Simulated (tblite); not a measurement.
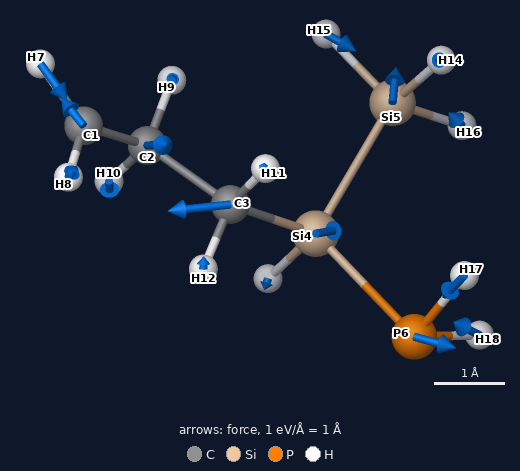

Starting geometry of C$_{3}$H$_{12}$PSi$_{2}$ (multiplicity 2) with the computed forces as blue arrows. The picture is a ball-and-stick view, seen at a tilt.

Level of theory: GFN2-xTB geometry optimisation, gas phase in tblite. 

### What follows when this structure is relaxed?

It isn't relaxed: the largest force vector, on a C atom, is 1.22 eV/Å. The final displacements have little in common with the starting forces (cosine between the two patterns 0.21). After 158 geometry steps the energy has fallen by 4.42 kcal/mol. The atom that moves furthest after the best rigid fit is an H atom (1.15 Å). By element the largest moves are H 1.15 Å, Si 0.15 Å, P 0.11 Å, C 0.08 Å. Near-neighbour distances that change, for instance: H–P 1.423 → 1.383 Å, C–Si 1.874 → 1.913 Å, Si–Si 2.300 → 2.335 Å, H–Si 1.496 → 1.465 Å. Bond angles that change, for instance: Si–Si–P 110.6° → 116.7°, P–Si–H 107.1° → 103.1°, Si–P–H 97.6° → 94.4°.

Run time: the GFN2-xTB geometry optimisation behind this (18 atoms in its input) took 1.1 s (wall time) on one thread of Arm Neoverse V2, with a peak memory of 0.18 GiB. The host was shared, so the time is rough.
